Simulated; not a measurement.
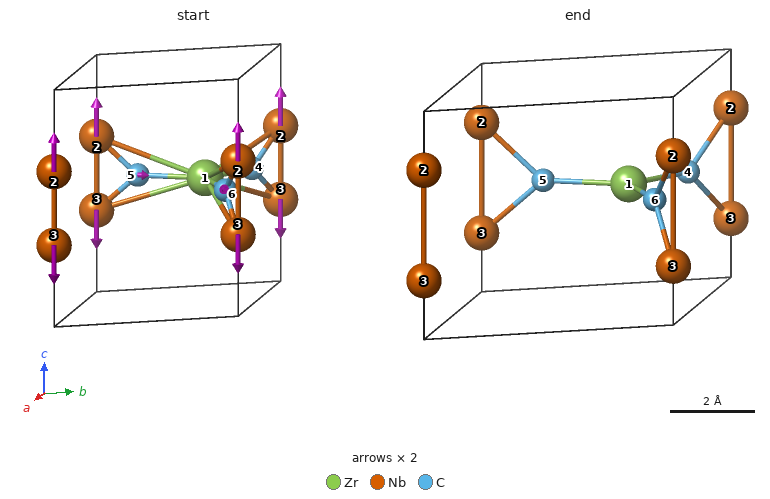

The structure of solid ZrNb2C3 (a generated structure, set up in P-6m2) (coarse preliminary run) before (left) and after (right) a relaxation, at one scale. The purple arrows give the displacements (the part carried along by the change of the cell is left out), magnified 2 times.

Style: ball-and-stick. Shown: the cell of the calculation, from a free direction.

Method: DFT PBE, scalar-relativistic, plane waves, PAW. (plane-wave cutoff 420 eV; k-point mesh 6 × 6 × 4; occupations gaussian; smearing width 0.1 eV; no spin polarisation; cell and atoms relaxed; force threshold 0.04 eV/Å; at most 70 steps)

### What changed between the two?

The largest moves relative to the cell, 0.48 Å, are those of Nb2 and Nb3. Nb3 goes along −c. By element the largest moves are Nb 0.48 Å, C 0.14 Å. Zr stays in place. The volume changes by +76.9 %, with a = b 4.604 → 6.242 Å (+35.6 %), c 5.768 → 5.550 Å (−3.8 %). Near-neighbour distances that change, for instance: Nb2–Nb3 3.975 → 2.864 Å, Zr1–Nb2 2.805 → 3.846 Å, Nb2–Nb3 (another image) 1.793 → 2.687 Å, C4–C5 1.747 → 2.614 Å. New near contacts form: Nb2–Nb3 (3.97 → 2.86 Å). Near contacts open: Zr1–Nb2 (2.81 → 3.85 Å), Zr1–Nb3 (2.81 → 3.85 Å). The space group stays P-6m2 (No. 187). Over 12 accepted moves (14 points after the start) the energy falls by 79.693 eV per cell of the calculation. The largest force component goes from 120 to 0.01 eV/Å. The pressure goes from 271.84 to −0.06 GPa. At 2 points the geometry stayed and the basis and grid were re-selected for the new cell (energy shift of 0.957 eV per cell of the calculation at most each time). Cost: 2.8 min on 1 thread of Intel(R) Xeon(R) Processor @ 2.70GHz (shared host), peak memory 0.48 GiB.
